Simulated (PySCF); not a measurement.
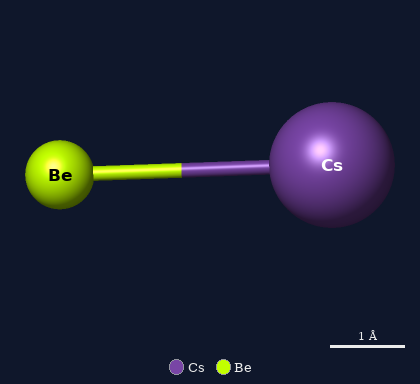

A diatomic species, drawn at its PBEsol/jorge-DZP-DKH bond length. State: charge +1, singlet. Program: PySCF 2.14.0; spin-free X2C-1e, Gaussian nucleus.

Give the equilibrium distance, the harmonic wavenumber and the dissociation energy to ground-configuration atoms with CAM-B3LYP/jorge-DZP-DKH; CCSD(T)/jorge-DZP-DKH; PBEsol/jorge-DZP-DKH.

The species is BeCs⁺.

| level | r_e (Å) | ω_e (cm⁻¹) | D_e (eV) |
| --- | --- | --- | --- |
| CAM-B3LYP/jorge-DZP-DKH | 3.800 | 124 | 0.32 |
| CCSD(T)/jorge-DZP-DKH | 3.951 | 101 | 0.13 |
| PBEsol/jorge-DZP-DKH | 3.703 | 136 | 0.36 |
